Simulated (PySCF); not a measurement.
C5H10OS (SMILES CO[C@H]1CCSC1)

```xyz
17

C     2.5320   -0.0669    0.1277
O     1.3173    0.3474    0.6992
C     0.1689    0.1289   -0.0938
C    -0.8368   -0.7958    0.6043
C    -2.1135   -0.7345   -0.2089
S    -2.2785    1.0040   -0.7753
C    -0.5747    1.4470   -0.3185
H     3.3046    0.1727    0.8559
H     2.7404    0.4650   -0.8079
H     2.5404   -1.1461   -0.0655
H     0.4471   -0.3037   -1.0645
H    -0.4570   -1.8155    0.6713
H    -0.9992   -0.4167    1.6144
H    -3.0004   -0.9912    0.3655
H    -2.0605   -1.3659   -1.0964
H    -0.1411    2.0484   -1.1146
H    -0.5892    2.0229    0.6071
```

Geometry: GFN2-xTB.

These are results of PySCF, revPBE/pcSseg-1, SCF density, gas phase, non-relativistic, not measurements.

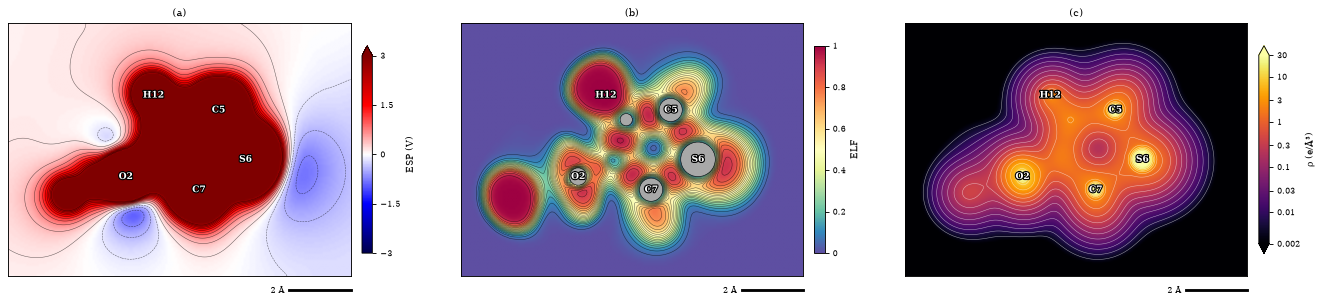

Figure 1. (a) electrostatic potential; (b) ELF; (c) electron density on the plane of atoms C5, S6 and C7. Grey discs cover the atomic cores in the ELF map.

Q: What does the map show?

A:
- Atoms in the plane: O, C, S and H.
- C–S (1.82 Å): ρ is about 1.2 e/Å³ halfway; the ELF peaks at about 0.90 between the atoms (localised, covalent bonding).
- The ELF also peaks beside O2 and S6, away from the bonds: lone-pair regions.
- In this plane, outside the dense part of the molecule, the potential is most negative (−0.9 V) near O2.

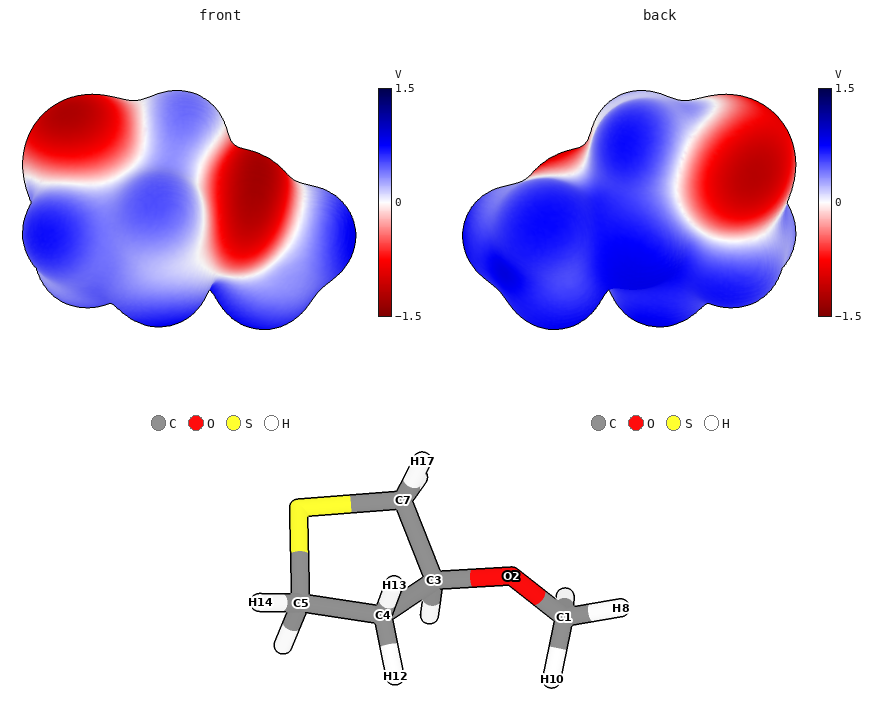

Figure 2. The molecular electrostatic potential painted on the density surface at 0.002 e/bohr³, seen from the front and from behind; red is negative and blue positive. The bare structure is drawn below in the same view.

Q: Where is the surface potential most negative and most positive?

A: The most negative region (about −1.3 V) lies over O2, the most positive (about +0.8 V) over C1, H8, H11 and H12. O2 is a likely acceptor of a hydrogen bond.

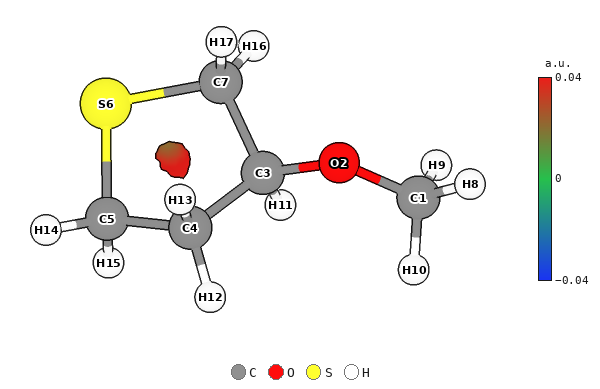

Figure 3. Non-covalent interaction (NCI) plot: the surface where the reduced density gradient is 0.5, for densities under 0.05 a.u., coloured by sign(λ₂)ρ; seen at a tilt.

Q: What holds or crowds the atoms apart from the covalent bonds?

A: Inside the ring or cage of C3, C4, C5, S6 and C7: steric crowding (red).

Timing: the revPBE/pcSseg-1 NMR shielding run behind this (17 atoms in its input) needed 55 s (wall time) on one thread of Intel Xeon Platinum 8259CL, with a peak memory of 0.64 GiB. The host was shared, so the time is rough.
